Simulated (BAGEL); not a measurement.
# CH6Ge (GeMeH3): HF/STO-3G (density fitting with qzvpp-jkfit)

What is the vertical ionisation energy of CH6Ge (GeMeH3) at HF/STO-3G (density fitting with qzvpp-jkfit)? 

The calculation is run with BAGEL 1.2.2.

5 further runs of the same task are left out: 4 that didn't finish, 1 set aside as unsound or not needed.

**1. The structure to begin with**

The species is CH6Ge (8 atoms), meant as a singlet with charge 0. SMILES: `[H][Ge]([H])([H])[CH3]`. The shape comes from GFN2-xTB, which is rough for such elements, and wasn't checked as a minimum.

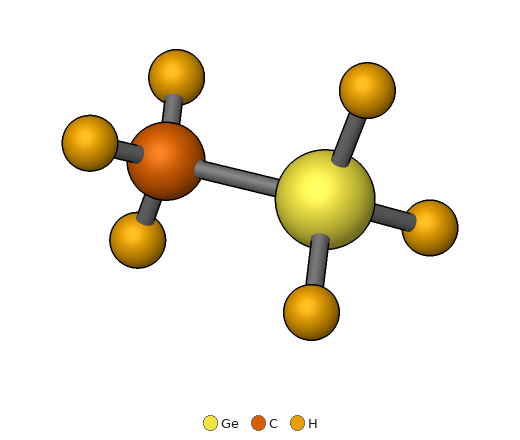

Viewed from a chosen angle; germanium yellow, carbon orange, hydrogen amber.

**2. A single-point energy at HF/STO-3G (density fitting with qzvpp-jkfit)**

Contents of input.json:

```json
{ "bagel": [

{
  "title": "molecule",
  "basis": "sto-3g",
  "df_basis": "qzvpp-jkfit",
  "angstrom": true,
  "geometry": [
    { "atom": "Ge", "xyz": [   -0.001790,    0.003060,   -0.918760 ] },
    { "atom": "C", "xyz": [    0.002110,   -0.003460,    1.039910 ] },
    { "atom": "H", "xyz": [   -1.012610,    0.042810,    1.427220 ] },
    { "atom": "H", "xyz": [    0.551360,    0.851350,    1.426950 ] },
    { "atom": "H", "xyz": [    0.469820,   -0.908130,    1.420480 ] },
    { "atom": "H", "xyz": [    1.387410,   -0.023360,   -1.468660 ] },
    { "atom": "H", "xyz": [   -0.674200,    1.223080,   -1.459350 ] },
    { "atom": "H", "xyz": [   -0.722100,   -1.185340,   -1.467790 ] }
  ]
},
{ "title": "hf" },
{ "title": "print", "file": "orbitals.molden", "orbitals": true }

]}
```

The run is started by

```sh
BAGEL_NUM_THREADS=1 BAGEL input.json > input.out
```

Output:

```text
* using 1 threads per process

  ===============================================================
  ===============================================================

  *** Geometry ***

  { "atom" : "Ge", "xyz" : [     -0.003383,      0.005783,     -1.736205 ] },
  { "atom" : "C", "xyz" : [      0.003987,     -0.006538,      1.965145 ] },
  { "atom" : "H", "xyz" : [     -1.913556,      0.080899,      2.697055 ] },
  { "atom" : "H", "xyz" : [      1.041919,      1.608818,      2.696545 ] },
  { "atom" : "H", "xyz" : [      0.887831,     -1.716117,      2.684318 ] },
  { "atom" : "H", "xyz" : [      2.621825,     -0.044144,     -2.775365 ] },
  { "atom" : "H", "xyz" : [     -1.274053,      2.311286,     -2.757772 ] },
  { "atom" : "H", "xyz" : [     -1.364571,     -2.239968,     -2.773721 ] },

  Number of auxiliary basis functions:      449

  Since a DF basis is specified, we compute 2- and 3-index integrals:
    o Being stored without compression. Storage requirement is 0.003 GB

  Number of basis functions:       29
  Number of electrons      :       44

    * METHOD: MOLECULE                             0.12

  *** RHF ***

  === Nuclear Repulsion ===
   120.8322872398

      * DIIS with orbital gradients will be used.

  === RHF iteration (sto-3g) ===
      0      -2092.66227555          0.00480010           0.01
      1      -2092.67290052          0.00132840           0.01
      2      -2092.67374864          0.00021167           0.01
      3      -2092.67376376          0.00003726           0.01
      4      -2092.67376456          0.00000381           0.02
      5      -2092.67376457          0.00000052           0.02
      6      -2092.67376457          0.00000010           0.02
      7      -2092.67376457          0.00000001           0.01
      8      -2092.67376457          0.00000000           0.01
    * SCF iteration converged.

    * Permanent dipole moment:
           (   -0.000306,     0.000196,    -0.078391) a.u.

    * METHOD: HF                                   0.21

    * METHOD: PRINT                                0.00

  ===============================================================
```

Wall time 0.5 s (1 thread of Arm Neoverse V2, shared host); peak memory 0.082 GiB.

**3. The doublet cation at the same level**

Contents of input.json:

```json
{ "bagel": [

{
  "title": "molecule",
  "basis": "sto-3g",
  "df_basis": "qzvpp-jkfit",
  "angstrom": true,
  "geometry": [
    { "atom": "Ge", "xyz": [      -0.001790,       0.003060,      -0.918760 ] },
    { "atom": "C", "xyz": [       0.002110,      -0.003460,       1.039910 ] },
    { "atom": "H", "xyz": [      -1.012610,       0.042810,       1.427220 ] },
    { "atom": "H", "xyz": [       0.551360,       0.851350,       1.426950 ] },
    { "atom": "H", "xyz": [       0.469820,      -0.908130,       1.420480 ] },
    { "atom": "H", "xyz": [       1.387410,      -0.023360,      -1.468660 ] },
    { "atom": "H", "xyz": [      -0.674200,       1.223080,      -1.459350 ] },
    { "atom": "H", "xyz": [      -0.722100,      -1.185340,      -1.467790 ] }
  ]
},

{ "title": "uhf", "charge": 1, "nopen": 1 },

{ "title": "print", "file": "orbitals.molden", "orbitals": true }

]}
```

The run is started by

```sh
BAGEL_NUM_THREADS=1 BAGEL input.json > input.out
```

Output:

```text
* using 1 threads per process

  ===============================================================
  ===============================================================

  *** Geometry ***

  { "atom" : "Ge", "xyz" : [     -0.003383,      0.005783,     -1.736205 ] },
  { "atom" : "C", "xyz" : [      0.003987,     -0.006538,      1.965145 ] },
  { "atom" : "H", "xyz" : [     -1.913556,      0.080899,      2.697055 ] },
  { "atom" : "H", "xyz" : [      1.041919,      1.608818,      2.696545 ] },
  { "atom" : "H", "xyz" : [      0.887831,     -1.716117,      2.684318 ] },
  { "atom" : "H", "xyz" : [      2.621825,     -0.044144,     -2.775365 ] },
  { "atom" : "H", "xyz" : [     -1.274053,      2.311286,     -2.757772 ] },
  { "atom" : "H", "xyz" : [     -1.364571,     -2.239968,     -2.773721 ] },

  Number of auxiliary basis functions:      449

  Since a DF basis is specified, we compute 2- and 3-index integrals:
    o Being stored without compression. Storage requirement is 0.003 GB

  Number of basis functions:       29
  Number of electrons      :       44

    * METHOD: MOLECULE                             0.12

  *** Open-shell HF ***

  === Nuclear Repulsion ===
   120.8322872398

      * DIIS with orbital gradients will be used.

  === UHF iteration (sto-3g) ===
      0      -2092.27479649          0.02312635           0.03
      1      -2092.32307648          0.00652531           0.03
      2      -2092.32691084          0.00201352           0.03
      3      -2092.32754293          0.00099821           0.03
      4      -2092.32779488          0.00024821           0.03
      5      -2092.32783223          0.00005720           0.03
      6      -2092.32783508          0.00001308           0.03
      7      -2092.32783518          0.00000453           0.03
      8      -2092.32783521          0.00000186           0.03
      9      -2092.32783521          0.00000083           0.03
     10      -2092.32783521          0.00000052           0.03
     11      -2092.32783521          0.00000032           0.03
     12      -2092.32783521          0.00000016           0.03
     13      -2092.32783521          0.00000006           0.03
     14      -2092.32783521          0.00000003           0.03
     15      -2092.32783521          0.00000001           0.03
    * SCF iteration converged.

    * S^2 (UHF) is 0.7567

    * Permanent dipole moment:
           (   -0.002341,     0.003510,    -1.163419) a.u.

    * METHOD: UHF                                  0.53

    * METHOD: PRINT                                0.00

  ===============================================================
```

Wall time 0.8 s (1 thread of Arm Neoverse V2, shared host); peak memory 0.082 GiB.

**4. Summary of results**

At HF/STO-3G (density fitting with qzvpp-jkfit):

| quantity | value |
| --- | --- |
| singlet CH6Ge: total energy | -2092.67376 Eh |
| singlet CH6Ge: dipole moment | 0.20 D |
| singlet CH6Ge: HOMO energy | -10.47 eV |
| singlet CH6Ge: LUMO energy | 13.26 eV |
| singlet CH6Ge: HOMO–LUMO gap | 23.73 eV |
| doublet cation: total energy | -2092.32784 Eh |
| doublet cation: ⟨S²⟩ | 0.757 |
| vertical ionisation energy (to the doublet cation) | 9.413 eV |

The vertical ionisation energy comes to 9.41 eV (217 kcal/mol). The negative HOMO energy of the first species, 10.47 eV, lies 1.06 eV above that difference. In a minimal basis such a difference can be off by several eV, whatever the method.
